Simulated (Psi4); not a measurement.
## Run report: CH2P2, field calculation

System: CH2P2, SMILES P#CP.
Method: CCSD/cc-pVDZ, RHF, in an applied electric field (Psi4 1.11).

The geometry comes from this level: GFN2-xTB.

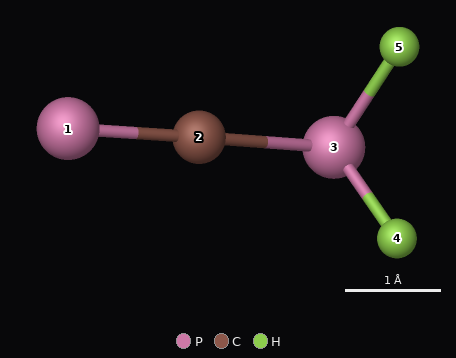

Fig. 1: The input geometry (ball-and-stick view, seen at a tilt; atoms are numbered from 1 in the order of the input). Bond lengths as drawn: C–P 1.56 to 1.75 Å and H–P 1.40 Å.

### The input (ch2p2.inp)
```
memory 1.6 GB

molecule mol {
  0 1
  P     -0.184270    -1.526160     1.855470
  C     -0.179400    -0.463280     0.711510
  P     -0.345190     0.838030    -0.445400
  H     -0.313860     0.025160    -1.585910
  H      1.022730     1.126250    -0.535670
  symmetry c1
  no_reorient
  no_com
}

set basis cc-pVDZ
set reference rhf
set scf_type pk
set freeze_core true
set perturb_h true
set perturb_with dipole
set perturb_dipole [-0.0, -0.0, 0.005]

e_tot, wfn = energy("ccsd", return_wfn=True)
```

Run as:
```bash
psi4 -n 1 ch2p2.inp ch2p2.out
```

### Output
```
Psi4 1.11 release

   => Loading Basis Set <=

    Name: CC-PVDZ
    Role: ORBITAL
    Keyword: BASIS

         ---------------------------------------------------------
                                   SCF
                              RHF Reference
                        1 Threads,   1525 MiB Core
         ---------------------------------------------------------

  ==> Geometry <==

    Molecular point group: c1
    Full point group: C1

    Geometry (in Angstrom), charge = 0, multiplicity = 1:

       Center              X                  Y                   Z               Mass
    ------------   -----------------  -----------------  -----------------  -----------------
         P           -0.184270000000    -1.526160000000     1.855470000000    30.973761998420
         C           -0.179400000000    -0.463280000000     0.711510000000    12.000000000000
         P           -0.345190000000     0.838030000000    -0.445400000000    30.973761998420
         H           -0.313860000000     0.025160000000    -1.585910000000     1.007825032230
         H            1.022730000000     1.126250000000    -0.535670000000     1.007825032230

  Running in c1 symmetry.

  Rotational constants: A =      1.50336  B =      0.07784  C =      0.07538 [cm^-1]
  Rotational constants: A =  45069.60199  B =   2333.60994  C =   2259.74663 [MHz]
  Nuclear repulsion =  112.497915369207860

  Charge       = 0
  Multiplicity = 1
  Electrons    = 38
  Nalpha       = 19
  Nbeta        = 19

  ==> Algorithm <==

  SCF Algorithm Type is PK.
  DIIS enabled.
  MOM disabled.
  Fractional occupation disabled.
  Guess Type is SAD.
  Energy threshold   = 1.00e-08
  Density threshold  = 1.00e-08
  Integral threshold = 1.00e-12

  ==> Primary Basis <==

  Basis Set: CC-PVDZ
    Blend: CC-PVDZ
    Number of shells: 28
    Number of basis functions: 60
    Number of Cartesian functions: 63
    Spherical Harmonics?: true
    Max angular momentum: 2

  ==> Integral Setup <==

  Using in-core PK algorithm.
   Calculation information:
      Number of atoms:                   5
      Number of AO shells:              28
      Number of primitives:            132
      Number of atomic orbitals:        63
      Number of basis functions:        60

      Integral cutoff                 1.00e-12
      Number of threads:                 1

  Performing in-core PK
  Using 3350730 doubles for integral storage.
  We computed 82119 shell quartets total.
  Whereas there are 82621 unique shell quartets.

  ==> DiskJK: Disk-Based J/K Matrices <==

    J tasked:                  Yes
    K tasked:                  Yes
    wK tasked:                  No
    Memory [MiB]:             1144
    Schwarz Cutoff:          1E-12

  Perturbing V by 0.005000 mu(z).
  Minimum eigenvalue in the overlap matrix is 4.8896143849E-03.
  Reciprocal condition number of the overlap matrix is 1.1998181796E-03.
    Using symmetric orthogonalization.

  ==> Pre-Iterations <==

  SCF Guess: Superposition of Atomic Densities via on-the-fly atomic UHF (no occupation information).

   -------------------------
    Irrep   Nso     Nmo
   -------------------------
     A         60      60
   -------------------------
    Total      60      60
   -------------------------

  ==> Iterations <==

                        Total Energy        Delta E     RMS |[F,P]|

   @RHF iter SAD:  -719.81437956171385   -7.19814e+02   0.00000e+00
   @RHF iter   1:  -720.39836057228933   -5.83981e-01   3.59172e-03 DIIS/ADIIS
   @RHF iter   2:  -720.43633145558385   -3.79709e-02   2.11121e-03 DIIS/ADIIS
   @RHF iter   3:  -720.44570307815661   -9.37162e-03   8.56114e-04 DIIS/ADIIS
   @RHF iter   4:  -720.44818005470995   -2.47698e-03   3.03847e-04 DIIS/ADIIS
   @RHF iter   5:  -720.44854679396337   -3.66739e-04   5.78554e-05 DIIS
   @RHF iter   6:  -720.44856836569431   -2.15717e-05   1.61618e-05 DIIS
   @RHF iter   7:  -720.44857062017309   -2.25448e-06   6.92207e-06 DIIS
   @RHF iter   8:  -720.44857130074593   -6.80573e-07   3.99365e-06 DIIS
   @RHF iter   9:  -720.44857165037922   -3.49633e-07   2.01184e-06 DIIS
   @RHF iter  10:  -720.44857176019968   -1.09820e-07   6.17314e-07 DIIS
   @RHF iter  11:  -720.44857176766163   -7.46195e-09   1.95903e-07 DIIS
   @RHF iter  12:  -720.44857176815151   -4.89877e-10   5.49773e-08 DIIS
   @RHF iter  13:  -720.44857176818584   -3.43334e-11   8.31707e-09 DIIS
  Energy and wave function converged.

  ==> Post-Iterations <==

    Orbital Energies [Eh]
    ---------------------

    Doubly Occupied:

       1A    -79.972946     2A    -79.959422     3A    -11.290170
       4A     -7.516357     5A     -7.504028     6A     -5.410672
       7A     -5.409887     8A     -5.408564     9A     -5.396832
      10A     -5.395750    11A     -5.395326    12A     -0.999682
      13A     -0.871530    14A     -0.630044    15A     -0.549353
      16A     -0.493225    17A     -0.443369    18A     -0.380561
      19A     -0.346434

    Virtual:

      20A      0.060272    21A      0.072252    22A      0.169714
      23A      0.184391    24A      0.207702    25A      0.256968
      26A      0.448963    27A      0.469521    28A      0.554797
      29A      0.561232    30A      0.565568    31A      0.571791
      32A      0.605748    33A      0.642279    34A      0.660154
      35A      0.673208    36A      0.675351    37A      0.718676
      38A      0.730387    39A      0.770480    40A      0.792173
      41A      0.799709    42A      0.859680    43A      0.938152
      44A      0.951803    45A      1.063892    46A      1.162007
      47A      1.189226    48A      1.246085    49A      1.431842
      50A      1.440517    51A      1.446186    52A      1.588782
      53A      1.629929    54A      1.699513    55A      1.856821
      56A      1.875868    57A      1.955632    58A      2.326448
      59A      2.355030    60A      2.469964

    Final Occupation by Irrep:
              A
    DOCC [    19 ]
    NA   [    19 ]
    NB   [    19 ]

  @RHF Final Energy:  -720.44857176818584

   => Energetics <=

    Nuclear Repulsion Energy =            112.4979153692078597
    One-Electron Energy =               -1219.1446689312915623
    Two-Electron Energy =                 386.1981817938978452
    Total Energy =                       -720.4485717681857295

Computation Completed

Properties will be evaluated at   0.000000,   0.000000,   0.000000 [a0]

Properties computed using the SCF density matrix

 Multipole Moments:

 ------------------------------------------------------------------------------------
     Multipole            Electronic (a.u.)      Nuclear  (a.u.)        Total (a.u.)
 ------------------------------------------------------------------------------------

 L = 1.  Multiply by 2.5417464519 to convert [e a0] to [Debye]
 Dipole X            :         15.8765786          -15.7025470            0.1740316
 Dipole Y            :         22.7471445          -22.5826429            0.1645016
 Dipole Z            :        -44.6015351           44.0278408           -0.5736943
 Magnitude           :                                                    0.6216695

 ------------------------------------------------------------------------------------

	total time  =          3 seconds =       0.05 minutes
 MINTS: Wrapper to libmints.

   Calculation information:
      Number of threads:                 1
      Number of atoms:                   5
      Number of AO shells:              28
      Number of SO shells:              28
      Number of primitives:            132
      Number of atomic orbitals:        63
      Number of basis functions:        60

      Number of irreps:                  1
      Integral cutoff                 1.00e-12
      Number of functions per irrep: [  60 ]

 OEINTS: Overlap, kinetic, potential, dipole, and quadrupole integrals
         stored in file 35.

      Computing two-electron integrals...done
      Computed 1636011 non-zero two-electron integrals.
        Stored in file 33.

	Wfn Parameters:
	--------------------
	Wavefunction         = CCSD
	Number of irreps     = 1
	Number of MOs        = 60
	Number of active MOs = 49
	AO-Basis             = NONE
	Semicanonical        = false
	Reference            = RHF
	Print Level          = 1

	IRREP	# MOs	# FZDC	# DOCC	# SOCC	# VIRT	# FZVR
	-----	-----	------	------	------	------	------
	 A	   60	    11	    8	    0	    41	    0
	Transforming integrals...
	IWL integrals will be deleted.
	(OO|OO)...
	Presorting SO-basis two-electron integrals.
	Sorting File: SO Ints (nn|nn) nbuckets = 1
	Constructing frozen core operators
	Starting first half-transformation.
	Sorting half-transformed integrals.
	First half integral transformation complete.
	Starting second half-transformation.
	Two-electron integral transformation complete.
	(OO|OV)...
	Starting second half-transformation.
	Two-electron integral transformation complete.
	(OO|VV)...
	Starting second half-transformation.
	Two-electron integral transformation complete.
	(OV|OO)...
	Starting first half-transformation.
	Sorting half-transformed integrals.
	First half integral transformation complete.
	Starting second half-transformation.
	Two-electron integral transformation complete.
	(OV|OV)...
	Starting second half-transformation.
	Two-electron integral transformation complete.
	(OV|VV)...
	Starting second half-transformation.
	Two-electron integral transformation complete.
	(VV|OO)...
	Starting first half-transformation.
	Sorting half-transformed integrals.
	First half integral transformation complete.
	Starting second half-transformation.
	Two-electron integral transformation complete.
	(VV|OV)...
	Starting second half-transformation.
	Two-electron integral transformation complete.
	(VV|VV)...
	Starting second half-transformation.
	Two-electron integral transformation complete.
	Frozen core energy     =   -789.42091074010614

	Size of irrep 0 of <ab|cd> integrals:      2.826 (MW) /     22.606 (MB)
	Total:                                     2.826 (MW) /     22.606 (MB)

	Size of irrep 0 of <ia|bc> integrals:      0.551 (MW) /      4.411 (MB)
	Total:                                     0.551 (MW) /      4.411 (MB)

	Size of irrep 0 of tijab amplitudes:       0.108 (MW) /      0.861 (MB)
	Total:                                     0.108 (MW) /      0.861 (MB)

	Nuclear Rep. energy          =    112.49791536920786
	SCF energy                   =   -720.44857176818584
	One-electron energy          =    -77.62275672671380
	Two-electron energy          =     34.09718032942699
	Reference energy             =   -720.44857176818505

	total time  =          0 seconds =       0.00 minutes
            **************************
            *                        *
            *        CCENERGY        *
            *                        *
            **************************

    Nuclear Rep. energy (wfn)     =  112.497915369207860
    SCF energy          (wfn)     = -720.448571768185843
    Reference energy    (file100) = -720.448571768185047

    Input parameters:
    -----------------
    Wave function   =     CCSD
    Reference wfn   =     RHF
    Brueckner       =     No
    Memory (Mbytes) =     1600.0
    Maxiter         =     50
    R_Convergence   =     1.0e-07
    E_Convergence   =     1.0e-06
    Restart         =     Yes
    DIIS            =     Yes
    AO Basis        =     NONE
    ABCD            =     NEW
    Cache Level     =     2
    Cache Type      =     LOW
    Print Level     =     1
    Num. of threads =     1
    # Amps to Print =     10
    Print MP2 Amps? =     No
    Analyze T2 Amps =     No
    Print Pair Ener =     No
    Local CC        =     No
    SCS-MP2         =     False
    SCSN-MP2        =     False
    SCS-CCSD        =     False

MP2 correlation energy -0.3703453158481463
                Solving CC Amplitude Equations
                ------------------------------
  Iter             Energy              RMS        T1Diag      D1Diag    New D1Diag    D2Diag
  ----     ---------------------    ---------   ----------  ----------  ----------   --------
     0        -0.370345315848146    0.000e+00    0.000000    0.000000    0.000000    0.179721
     1        -0.377993416152191    8.638e-02    0.012489    0.030170    0.030170    0.175410
     2        -0.394066647760153    3.519e-02    0.013026    0.029805    0.029805    0.190593
     3        -0.398048639897837    1.407e-02    0.015308    0.035329    0.035329    0.197735
     4        -0.398533622846853    4.892e-03    0.015743    0.036147    0.036147    0.200849
     5        -0.398642744237591    1.730e-03    0.015894    0.036744    0.036744    0.202005
     6        -0.398638229003855    5.533e-04    0.015915    0.036849    0.036849    0.202186
     7        -0.398646544341813    1.784e-04    0.015924    0.036918    0.036918    0.202230
     8        -0.398647917075569    7.856e-05    0.015928    0.036951    0.036951    0.202233
     9        -0.398645216585830    3.089e-05    0.015930    0.036966    0.036966    0.202225
    10        -0.398645283296512    1.023e-05    0.015931    0.036971    0.036971    0.202224
    11        -0.398645203069655    3.727e-06    0.015931    0.036973    0.036973    0.202223
    12        -0.398645228431434    1.038e-06    0.015931    0.036973    0.036973    0.202222
    13        -0.398645275795873    3.206e-07    0.015931    0.036973    0.036973    0.202222
    14        -0.398645275068644    1.275e-07    0.015931    0.036973    0.036973    0.202222
    15        -0.398645281053961    4.976e-08    0.015931    0.036973    0.036973    0.202222

    Iterations converged.

    Largest TIA Amplitudes:
              6  20         0.0258932449
              7  21        -0.0236424882
              5   1         0.0153787314
              5  21         0.0150985035
              6   0         0.0137136086
              6  13         0.0135945029
              2   5        -0.0118101653
              4   4        -0.0117401421
              5   2         0.0100969221
              7  14         0.0097762796

    Largest TIjAb Amplitudes:
      6   6   0   0        -0.1096092993
      7   7   1   1        -0.0888110559
      6   7   0   1        -0.0568098960
      7   6   1   0        -0.0568098960
      5   5   1   1        -0.0493523318
      5   7   1   1         0.0374212577
      7   5   1   1         0.0374212577
      4   4   1   1        -0.0351176883
      4   4   0   0        -0.0339793562
      3   3   3   3        -0.0329633655

    SCF energy       (wfn)                    = -720.448571768185843
    Reference energy (file100)                = -720.448571768185047

    Opposite-spin MP2 correlation energy      =   -0.279250793484637
    Same-spin MP2 correlation energy          =   -0.091094522363510
    Singles MP2 correlation energy            =   -0.000000000000000
    MP2 correlation energy                    =   -0.370345315848146
      * MP2 total energy                      = -720.818917084033160

    Opposite-spin CCSD correlation energy     =   -0.319899700071888
    Same-spin CCSD correlation energy         =   -0.078745580982073
    Singles CCSD correlation energy           =    0.000000000000000
    CCSD correlation energy                   =   -0.398645281053961
      * CCSD total energy                     = -720.847217049239021

    Psi4 run time: 0:00:07.69
```

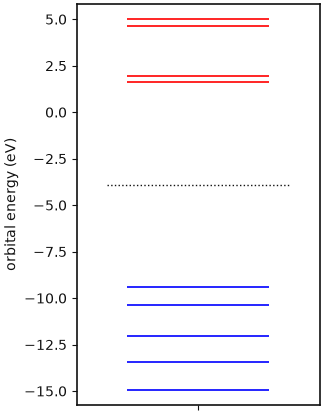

Fig. 2: Orbital energies near the frontier (SCF reference); the dotted line parts filled from empty levels, and levels within 0.02 eV of each other stand side by side. Highest filled −9.43 eV, lowest empty 1.64 eV, 11.07 eV apart.

### Summary

```tsv
quantity	value
outcome	converged
total energy	−720.847217 hartree
SCF energy	−720.448572 hartree
MP2 energy	−720.818917 hartree
CCSD energy	−720.847217 hartree
correlation energy	−0.398645 hartree
basis functions	60
T1 diagnostic	0.016
HOMO of the SCF reference	−9.43 eV
LUMO of the SCF reference	1.64 eV
hardware	1 thread of Intel Xeon (Granite Rapids), 16 GiB of memory available, shared host
wall time	8.4 s
peak memory	0.29 GiB
```
